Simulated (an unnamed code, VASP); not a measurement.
# Cross-check of PtSe2 between VASP and the unnamed code

One calculation is typed for both programs; each brings its own data sets and cutoff. How far apart do they land? The start cell is built, not measured: As first built, before any earlier steps moved the atoms: it takes the PtS2 structure with some of its atoms replaced by other elements, volume scaled by an estimate. The cell is taken from a series of runs on this material, whose earlier steps may have relaxed or scaled it; both programs get it as it stands.

Main program and level: unnamed code; plane waves, with VASP 6.6.1 beside it; electric field gradients at RPBE and dielectric response at RPBE.

### Step 1. The starting structure

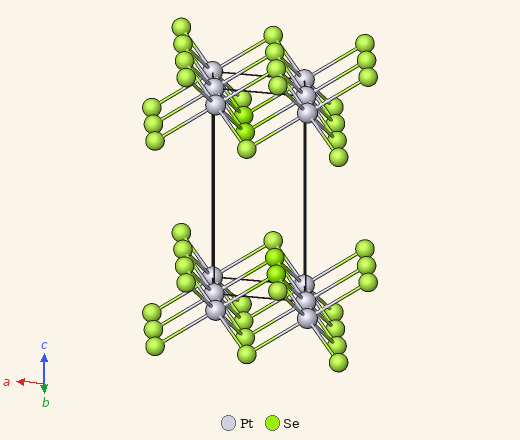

The starting structure, seen from a free direction (platinum light grey, selenium green). 1×2×1 cells are drawn. Some periodic images of atoms are drawn too.

### Step 2. VASP: electric field gradients, RPBE

Field gradients test the density near the nuclei, where the PAW reconstruction matters most.

Lines of VASP's logs that name or quote its potential files are left out.

Contents of INCAR:

```
SYSTEM = PtSe2
PREC = Accurate
ENCUT = 520
EDIFF = 1E-06
NELM = 100
ISMEAR = 0
SIGMA = 0.05
LREAL = .FALSE.
ALGO = Normal
GGA = RP
NBANDS = 21
LORBIT = 11
LWAVE = .FALSE.
LCHARG = .FALSE.
KPAR = 2
ISIF = 2
LEFG = .TRUE.
LASPH = .TRUE.
```

Contents of POSCAR:

```
PtSe2
1.0
    3.7805399774      0.0000000000      0.0000000000
   -1.8902699887      3.2740435079      0.0000000000
    0.0000000000      0.0000000000      7.4831986640
Pt Se
1 2
Direct
    0.0000000000      0.0000000000      0.0000000000
    0.3333333300      0.6666666700      0.1746544517
    0.6666666700      0.3333333300      0.8253455483
```

Contents of KPOINTS:

```
Automatic mesh
0
Gamma
6 6 3
0 0 0
```

The projector-augmented-wave data sets are Pt_sv_GW and Se_GW (PBE family, release 64).

Command:

```sh
> mpirun -np 2 vasp_std
```

Numbers of over 12 decimals in the logs are rounded to 6 here.

The log of the run:

```text
[banner, memory and clock lines left out]
running    2 mpi-ranks, on    1 nodes
 distrk:  each k-point on    1 cores,    2 groups
 distr:  one band on    1 cores,    1 groups

 POSCAR found type information on POSCAR PtSe
 POSCAR found :  2 types and       3 ions
|                                                                             |
|               ----> ADVICE to this user running VASP <----                  |
|                                                                             |
|     You enforced a specific xc type in the INCAR file but a different       |
|     [... a line on the potential file left out ...]
|     I HOPE YOU KNOW WHAT YOU ARE DOING!                                     |
|                                                                             |

 LDA part: xc-table for (Slater+PW92), standard interpolation
 POSCAR, INCAR and KPOINTS ok, starting setup
 FFT: planning ... GRIDC
 FFT: planning ... GRID_SOFT
 FFT: planning ... GRID
 WAVECAR not read
 entering main loop
       N       E                     dE             d eps       ncg     rms          rms(c)
DAV:   1     0.164543265832E+03    0.16454E+03   -0.16685E+04   970   0.128E+03
DAV:   2    -0.531875614090E+01   -0.16986E+03   -0.16184E+03   944   0.297E+02
DAV:   3    -0.159013244981E+02   -0.10583E+02   -0.10361E+02   873   0.639E+01
DAV:   4    -0.161580444315E+02   -0.25672E+00   -0.25603E+00   939   0.944E+00
DAV:   5    -0.161623561827E+02   -0.43118E-02   -0.43099E-02   915   0.104E+00    0.526E+01
DAV:   6    -0.137812599118E+02    0.23811E+01   -0.30005E+01   887   0.336E+01    0.444E+01
DAV:   7    -0.131350687125E+02    0.64619E+00   -0.60351E+00   818   0.206E+01    0.205E+01
DAV:   8    -0.130477472349E+02    0.87321E-01   -0.49628E-01   754   0.531E+00    0.276E+00
DAV:   9    -0.130226682037E+02    0.25079E-01   -0.16635E-01   862   0.278E+00    0.286E-01
DAV:  10    -0.130234102123E+02   -0.74201E-03   -0.17637E-02   814   0.106E+00    0.267E-01
DAV:  11    -0.130234821241E+02   -0.71912E-04   -0.31154E-04   883   0.145E-01    0.845E-02
DAV:  12    -0.130235026508E+02   -0.20527E-04   -0.79827E-05   784   0.686E-02    0.434E-02
DAV:  13    -0.130235081701E+02   -0.55194E-05   -0.23309E-05   884   0.333E-02    0.587E-03
DAV:  14    -0.130235090803E+02   -0.91014E-06   -0.24277E-06   683   0.127E-02
ion   1
     0.0000000     0.0000000     0.0000005     0.8082409    -0.0000000     0.0000280
     0.0000674     0.0000000     0.0000005     0.8082410    -0.0000000     0.0000280
     0.0000928     0.0000000     0.0000005     0.8082410    -0.0000000     0.0000280
     0.0001278     0.0000000     0.0000005     0.8082410    -0.0000000     0.0000280
     0.0001760     0.0000000     0.0000005     0.8082411    -0.0000000     0.0000280

     0.0000000    -0.0000000     0.0000090   -79.7661754     0.0000000     0.0023749
     0.0000674    -0.0000000     0.0000090   -79.5743429     0.0000000     0.0023719
     0.0000928    -0.0000000     0.0000090   -79.4820908     0.0000000     0.0023705
     0.0001278    -0.0000000     0.0000090   -79.3409755     0.0000000     0.0023684
     0.0001760    -0.0000000     0.0000090   -79.1260352     0.0000000     0.0023651

ion   2
     0.0000000    -0.0000000    -0.0000000     1.6903917    -0.0000000     0.0000017
     0.0000499    -0.0000000    -0.0000000     1.6903917    -0.0000000     0.0000017
     0.0000687    -0.0000000    -0.0000000     1.6903917    -0.0000000     0.0000017
     0.0000946    -0.0000000    -0.0000000     1.6903917    -0.0000000     0.0000017
     0.0001302    -0.0000000    -0.0000000     1.6903917    -0.0000000     0.0000017

     0.0000000    -0.0000000    -0.0000000    80.5940647    -0.0000000     0.0000729
     0.0000499    -0.0000000    -0.0000000    80.5906153    -0.0000000     0.0000729
     0.0000687    -0.0000000    -0.0000000    80.5886839    -0.0000000     0.0000729
     0.0000946    -0.0000000    -0.0000000    80.5855551    -0.0000000     0.0000729
     0.0001302    -0.0000000    -0.0000000    80.5805119    -0.0000000     0.0000729

ion   3
     0.0000000    -0.0000000    -0.0000000     1.6903917    -0.0000000     0.0000017
     0.0000499    -0.0000000    -0.0000000     1.6903917    -0.0000000     0.0000017
     0.0000687    -0.0000000    -0.0000000     1.6903917    -0.0000000     0.0000017
     0.0000946    -0.0000000    -0.0000000     1.6903917    -0.0000000     0.0000017
     0.0001302    -0.0000000    -0.0000000     1.6903917    -0.0000000     0.0000017

     0.0000000    -0.0000000    -0.0000000    80.5940647    -0.0000000     0.0000729
     0.0000499    -0.0000000    -0.0000000    80.5906153    -0.0000000     0.0000729
     0.0000687    -0.0000000    -0.0000000    80.5886839    -0.0000000     0.0000729
     0.0000946    -0.0000000    -0.0000000    80.5855551    -0.0000000     0.0000729
     0.0001302    -0.0000000    -0.0000000    80.5805119    -0.0000000     0.0000729

   1 F= -.13023509E+02 E0= -.13023509E+02  d E =-.286527E-33
```

Parts of OUTCAR (step 2):

```text
ion  position               nearest neighbor table
   1  0.000  0.000  0.000-   2 2.54   3 2.54   3 2.54   2 2.54   3 2.54   2 2.54
   2  0.333  0.667  0.175-   1 2.54   1 2.54   1 2.54
   3  0.667  0.333  0.825-   1 2.54   1 2.54   1 2.54

  LATTYP: Found a hexagonal cell.
 ALAT       =     3.7805399774
 C/A-ratio  =     1.9793994267

 Subroutine GETGRP returns: Found 12 space group operations
 (whereof 12 operations were pure point group operations)

The static configuration has the point symmetry D_3d.

 Found     17 irreducible k-points:

   k-points           NKPTS =     17   k-points in BZ     NKDIM =     17   number of bands    NBANDS=     21

   dimension x,y,z NGX =    28 NGY =   28 NGZ =   56
   dimension x,y,z NGXF=    56 NGYF=   56 NGZF=  112

   ENCUT  =  520.0 eV  38.22 Ry    6.18 a.u.   7.03  7.03 13.91*2*pi/ulx,y,z

   NELECT =      30.0000    total number of electrons

 k-points in reciprocal lattice and weights: Automatic mesh
   0.00000000  0.00000000  0.00000000       0.009
   0.16666667  0.00000000  0.00000000       0.056
   0.33333333  0.00000000  0.00000000       0.056
   0.50000000  0.00000000  0.00000000       0.028
   0.16666667  0.16666667  0.00000000       0.056
   0.33333333  0.16666667  0.00000000       0.111
   0.33333333  0.33333333  0.00000000       0.019
   0.00000000  0.00000000  0.33333333       0.019
   0.16666667  0.00000000  0.33333333       0.056
[...]
-0.16666667  0.50000000  0.33333333       0.111
   0.33333333  0.33333333  0.33333333       0.037

 average (electrostatic) potential at core
       1 -93.0969       2 -56.6018       3 -56.6018

 E-fermi :   2.0295

 k-point     1 :       0.0000    0.0000    0.0000
  band No.  band energies     occupation
    ...
     11      -1.1490      2.00000
     12       0.3451      2.00000
     13       1.2775      2.00000
     14       1.5230      2.00000
     15       1.5230      2.00000
     16       4.4163      0.00000
     17       4.4163      0.00000
     18       5.8828      0.00000
     19       7.1365      0.00000
     20       9.5047      0.00000
    ...

 k-point     2 :       0.1667    0.0000    0.0000
  band No.  band energies     occupation
    ...
     11      -1.3147      2.00000
     12      -0.3153      2.00000
     13       1.3092      2.00000
     14       1.4461      2.00000
     15       1.5923      2.00000
     16       3.2260      0.00000
     17       4.1342      0.00000
     18       6.9456      0.00000
     19       7.8398      0.00000
     20       8.9363      0.00000
    ...

 k-point     3 :       0.3333    0.0000    0.0000
  band No.  band energies     occupation
    ...
     11      -1.2711      2.00000
     12      -0.6195      2.00000
     13       0.2616      2.00000
     14       0.7023      2.00000
     15       1.0350      2.00000
     16       3.3600      0.00000
     17       4.1064      0.00000
     18       6.6695      0.00000
     19       8.1803      0.00000
     20       9.2825      0.00000
    ...

  Total       -0.2445244     -0.2445243     -0.2156538      0.0000000      0.0000000      0.0000000
  in kB       -4.2296764     -4.2296760     -3.7302853      0.0000000      0.0000000      0.0000000
  external PRESSURE =      -4.0632126 kB  Pullay stress =       0.0000000 kB

  energy-cutoff  :      520.00
  volume of cell :       92.62
      direct lattice vectors                 reciprocal lattice vectors
     3.780539977  0.000000000  0.000000000     0.264512479  0.152716358  0.000000000
    -1.890269989  3.274043508  0.000000000     0.000000000  0.305432716  0.000000000
     0.000000000  0.000000000  7.483198664     0.000000000  0.000000000  0.133632694

 POSITION                                       TOTAL-FORCE (eV/Angst)
 -----------------------------------------------------------------------------------
      0.00000      0.00000      0.00000        -0.000000      0.000000      0.000000
     -0.00000      2.18270      1.30697         0.000000      0.000000      0.004963
      1.89027      1.09135      6.17622        -0.000000      0.000000     -0.004963
 -----------------------------------------------------------------------------------
    total drift:                               -0.000000     -0.000000     -0.000000

  FREE ENERGIE OF THE ION-ELECTRON SYSTEM (eV)
  ---------------------------------------------------
  free  energy   TOTEN  =       -13.0235090803 eV

  energy  without entropy=      -13.0235090803  energy(sigma->0) =      -13.02350908

 Electric field gradients after diagonalization (V/A^2)
 (convention: |V_zz| > |V_xx| > |V_yy|)
----------------------------------------------------------------------
 ion       V_xx      V_yy      V_zz     asymmetry (V_yy - V_xx)/ V_zz
----------------------------------------------------------------------
   1     -50.271   -50.266   100.537       0.000
   2      50.725    50.724  -101.449       0.000
   3      50.725    50.724  -101.449       0.000
----------------------------------------------------------------------

 total charge
# of ion       s       p       d       f       tot
--------------------------------------------------
    1        4.196   6.102   7.405   0.021  17.724
    2        1.468   2.204   0.052   0.000   3.724
    3        1.468   2.204   0.052   0.000   3.724
--------------------------------------------------
tot          7.131  10.510   7.510   0.021  25.173

[... 3 further parts left out ...]
```

The run ends at a pressure of -0.41 GPa, with forces up to 0.0050 eV/Å.

### Step 3. The unnamed code: electric field gradients, RPBE

The unnamed code runs on its default PAW (the set named soft_2) files.

The same cell, functional, mesh and smearing now go to the unnamed code, which takes its cutoff from its data sets.

Contents of input.yaml:

```yaml
crystal:
  lattice:
    - [3.7805399774, 0.0, 0.0]
    - [-1.8902699887, 3.2740435079, 0.0]
    - [0.0, 0.0, 7.483198664]
  atoms:
    - { symbol: Pt, position: [0.0, 0.0, 0.0] }
    - { symbol: Se, position: [0.33333333, 0.66666667, 0.1746544517] }
    - { symbol: Se, position: [0.66666667, 0.33333333, 0.8253455483] }
hamiltonian:
  xc: rpbe
  pseudopotentials: { kind: paw }
kpoints:
  mp_grid: { grid: [6, 6, 3] }
scf:
  occupations: { method: gaussian, width: 0.05 }
  n_extra_bands: 4
output:
  forces: true
  stress: true
  eigenvalues: true
  efg: {}
```

Command:

```sh
> dft run input.yaml --threads 2 --pin off --max-ram 4608MiB --backend cpu --events-out ev --progress --plain --runs-dir out
```

The log of the run:

```text
scf.n_extra_bands = 4 over 25 filled bands (N_el = 50.0): the run solves 29 bands
Pt: output.efg is read without spin–orbit coupling, which moves field gradients at and beside such atoms by some per cent and up to a factor of two; PAW files take it under magnetization.noncollinear and magnetization.spin_orbit
Engine: dft, aarch64-unknown-linux-gnu
Pseudopotentials: kind: paw
Pseudopotential: Pt, paw, valence charge 18, recommended cutoff 420 eV (normal), Pt.paw
Pseudopotential: Se, paw, valence charge 16, recommended cutoff 420 eV (normal), Se.paw
Functional definition: RPBE
  parameter kappa = 0.804
  parameter beta = 0.066725
  exchange = rpbe_x(kappa = kappa, mu = beta*pi^2/3)
  correlation = pbe_c(beta = beta)
Crystal: 3 atoms, lattice volume = 92.624 Å³
Basis set: ecut = 420 eV, 1801 PW (Γ), exchange–correlation on 54×54×108 points (8 copies of the dense FFT grid, shifted against one another)
Bands: 29, of which v1, the nominal top of the filled ones, is band 25 counted from 1 (24 counted from 0)
Symmetry: 12 space group operations
Space group: P-3m1 (ITA 164), of the structure as read, at distance tolerance 4.5e-5 Å
k-points: 17 of 108
Non-local potential: Pt, projectors of the file, l = 0: 3, l = 1: 2, l = 2: 2, l = 3: 1
Non-local potential: Se, projectors of the file, l = 0: 2, l = 1: 2, l = 2: 3, l = 3: 1
PAW form: soft (Blöchl's): semilocal exchange-correlation on the pseudo side does not see the compensation charge
PAW frozen core: Pt, regenerated for the run's functional, and the local potential with it (the file was generated under x = pbe(κ = 0.804, μ = 0.219515), c = pbe(β = 0.066725))
PAW frozen core: Se, regenerated for the run's functional, and the local potential with it (the file was generated under x = pbe(κ = 0.804, μ = 0.219515), c = pbe(β = 0.066725))
PAW one-centre angular grid: Pt, 590 points (default); XC on 64 Gauss nodes
PAW one-centre angular grid: Se, 590 points (default); XC on 64 Gauss nodes
Initial density: superposition of atomic densities (neutral atoms: chi_scale 0, normalization atom), corrected by the library's trained network
Initial wavefunctions: pseudopotential atomic-orbital guess
Functional: x = rpbe, c = pbe(β = 0.066725)
SCF iter   1: F=—  HF=-23488.296819 eV  |F-HF|=—  |Δ(HF+E_count)|=         —  Δρ=2.68e-3  dr2=4.79e-3  ethr=1.77e-3  ⟨swp⟩=6.1  Hψ=1952  notcnv=0
preconditioner: auto → Resta (q_TF=auto, 2.462 Å⁻¹)  ε∞=5.3  [insulator: Δε(μ)=1.580 eV  Ē_g=8.692 eV  σ=0.050 eV  W_gap=1.00  n_scr=22 (ndim 8)  ℏωp=18.1 eV  f_vac=0.328  D(μ)=0.00/eV (n_scr^D=0)  ε∞_Penn≈5.3]
SCF iter   2: F=—  HF=-23488.297620 eV  |F-HF|=—  |Δ(HF+E_count)|=   8.01e-4  Δρ=1.52e-3  dr2=1.71e-3  ethr=9.58e-6  ⟨swp⟩=2.0  Hψ=883  notcnv=0
SCF iter   3: F=—  HF=-23488.298218 eV  |F-HF|=—  |Δ(HF+E_count)|=   5.97e-4  Δρ=6.87e-4  dr2=6.99e-4  ethr=3.43e-6  ⟨swp⟩=2.0  Hψ=745  notcnv=0
SCF iter   4: F=—  HF=-23488.298173 eV  |F-HF|=—  |Δ(HF+E_count)|=   4.47e-5  Δρ=1.87e-4  dr2=3.91e-5  ethr=1.40e-6  ⟨swp⟩=2.1  Hψ=635  notcnv=0
SCF iter   5: F=—  HF=-23488.298212 eV  |F-HF|=—  |Δ(HF+E_count)|=   3.86e-5  Δρ=7.95e-5  dr2=7.49e-6  ethr=7.83e-8  ⟨swp⟩=2.0  Hψ=666  notcnv=0
SCF iter   6: F=—  HF=-23488.298227 eV  |F-HF|=—  |Δ(HF+E_count)|=   1.52e-5  Δρ=2.06e-5  dr2=6.40e-7  ethr=1.50e-8  ⟨swp⟩=2.0  Hψ=680  notcnv=0
SCF iter   7: F=-23488.298227 eV  HF=-23488.298228 eV  |F-HF|=6.59e-8  |Δ(HF+E_count)|=   7.63e-7  Δρ=7.02e-6  dr2=8.89e-8  ethr=2.00e-10  ⟨swp⟩=3.2  Hψ=2268  notcnv=0
SCF 1 converged in 7 iterations: F = -23488.298227 eV  dr2 = 8.89e-8
  greatest PAW one-centre occupation: 1.000 electrons in one spin orbital (limit 2), on the Pt atom at site 0 (counted from 0), in its partial waves of l = 0
SCF converged after 7 iterations
Free energy (F): -23488.298227 eV
Harris-Foulkes:  -23488.298228 eV  (|F-HF|=6.59e-8)
Internal energy: -23488.298227 eV  (E = F + TS)
E sigma→0 (E₀):  -23488.298227 eV
Fermi energy:    6.931250 eV
--- Per-component energies (eV) ---
  E_band       = -1252.849718
  E_kinetic    = 870.991840
  E_local      = -11361.861783  (includes V_loc(G=0)·N_el)
  E_nonlocal   = -994.900081
  E_hartree    = 5289.123804
  E_xc         = -469.606169
  E_vxc        = -497.255840  (∫ρ·V_xc dr)
  E_paw        = -13302.176534  (= ΣΔE_a)
  E_vpaw       = 151.911635  (= ΣTr[D̂ρ^β])
  E_aug_tail   = -0.000996  (compensation charges beyond the density's cutoff)
  E_ewald      = -3519.281790
  E_core_change = -0.586519  (= ΣΔE_core)
  E_smearing   = -0.000000  (= −TS)
  E_closure    = -0.000000  (closes the sum)
  Σ components = -23488.298227   (vs F -23488.298227, Δ=0.00e0)
--- Forces (eV/Å), atoms counted from 1 ---
  atom   1  Pt     0.00000000    -0.00000000     0.00000000
  atom   2  Se     0.00000000     0.00000000    -0.00198732
  atom   3  Se     0.00000000    -0.00000000     0.00198732
  max |Σ_I F_I| component: 4.05e-18 eV/Å
--- Stress (GPa, compression-positive) ---
        0.026826       0.000000      -0.000000
        0.000000       0.026826       0.000000
       -0.000000       0.000000       0.091120
  P = ⅓ Tr σ = 0.0483 GPa (0.483 kbar)
--- PAW observables at the nuclei: V_zz in 10²¹ V/m², potentials from the cell's mean, atoms counted from 1 ---
  atom   1  Pt V_zz =    +6.343817   η = 0.0000   by run symmetry: allowed
            electrostatic potential = -16107.678304 V   contact ρ = none
  atom   2  Se V_zz =   -10.203595   η = 0.0000   by run symmetry: allowed
            electrostatic potential = -4708.293913 V   contact ρ = none
  atom   3  Se V_zz =   -10.203595   η = 0.0000   by run symmetry: allowed
            electrostatic potential = -4708.293913 V   contact ρ = none
--- Band table (eV; the first three rows and the last of 17) ---
  k-point 0: bands = [... 21 lower, 4.8827, 5.8188, 6.0589, 6.0589, 8.9583, 8.9583, 10.4315, 11.6814]
  k-point 1: bands = [... 21 lower, 4.9461, 5.5220, 6.0560, 6.0560, 8.9662, 8.9662, 11.1827, 11.7019]
  k-point 2: bands = [... 21 lower, 4.2226, 5.8495, 5.9834, 6.1303, 7.7721, 8.6760, 11.4900, 12.3842]
  k-point 16: bands = [... 21 lower, 3.6908, 4.0120, 5.1477, 5.1477, 7.9354, 7.9354, 12.2595, 14.0610]
```

The job ended after 3.4 s (2 threads of Arm Neoverse V1, shared host; peak memory 0.49 GiB).

Reading the cycles: dr2 is the Hartree energy of the density residual (eV), the measure of convergence; HF is the Harris–Foulkes estimate of the energy, which meets the free energy F at convergence.

The run ends at a pressure of 0.05 GPa, with forces up to 0.0020 eV/Å.

### Step 4. Side by side

Known differences besides the PAW data sets themselves: the data sets hold 50 valence electrons in the unnamed code (default PAW (the set named soft_2) files) and 30 in VASP; the cutoff is 420 eV in the unnamed code and 520 eV in VASP; the unnamed code makes its cores anew for this functional, VASP keeps those of its PBE data sets; the unnamed code adds the response of the frozen cores to the gradients, VASP leaves it out. Total energies have different zeros and are not compared.

Compared:

```csv
quantity,unnamed code,VASP,difference
pressure (GPa),0.05,-0.41,+0.45
gap on the k mesh (eV),1.571,1.563,+0.008
Vzz at Pt1 (V/Å²),63.4,100.5,-37.1
Vzz at Se2 (V/Å²),-102.0,-101.4,-0.6
Vzz at Se3 (V/Å²),-102.0,-101.4,-0.6
```

At this near-relaxed geometry the largest component of a force difference is 7 meV/Å.

[end of part 1 of 2]

[Lines on the potential files, build, host, timing and source positions are cut from VASP's logs without a mark.]

[Logs are printed without paths, hosts, clocks, repeated set-up lines and the standing remarks that a program may print on its own settings, such as how far it seeks lower states.]

[Hosts, paths, dates, database ids (printed as entryN), source tags and the programs' standing remarks are cut or masked in the printed files.]
